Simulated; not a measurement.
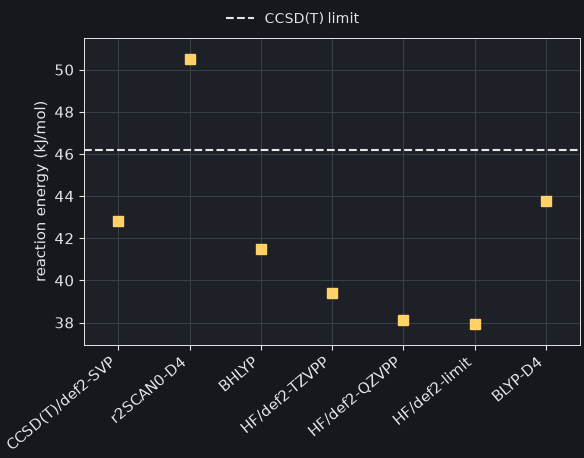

Electronic reaction energy of AlSiH₅S ([AlH2][S][SiH3]) + BNH₄ (BN) → AlBNH₅ (B[NH][AlH2]) + SiH₄S ([SiH3]S) (SMILES in brackets) at several levels (functionals in def2-TZVPP unless a basis is named), isolated molecules at PBE0-D4 triple-zeta geometries, minima by their frequencies, no zero-point or thermal terms. The line is frozen-core CCSD(T) at the basis limit (MP2 extrapolated from triple and quadruple zeta, plus CCSD(T) less MP2 in a smaller set). No dispersion term is added to BHLYP. The distance of CCSD(T)/def2-SVP to the limit includes basis error.

**Which level comes closest to the line (CCSD(T) limit), and which misses most?**

Closest BLYP-D4 (43.8 kJ/mol), against 46.2 kJ/mol; farthest HF/def2-limit (37.9 kJ/mol).

**Give the values.**

| level | kJ/mol | less CCSD(T) limit |
| --- | --- | --- |
| CCSD(T)/def2-SVP | 42.8 | −3.3 |
| r2SCAN0-D4 | 50.5 | 4.4 |
| BHLYP | 41.5 | −4.7 |
| HF/def2-TZVPP | 39.4 | −6.8 |
| HF/def2-QZVPP | 38.1 | −8.1 |
| HF/def2-limit | 37.9 | −8.2 |
| BLYP-D4 | 43.8 | −2.4 |
| CCSD(T) limit | 46.2 | 0.0 |
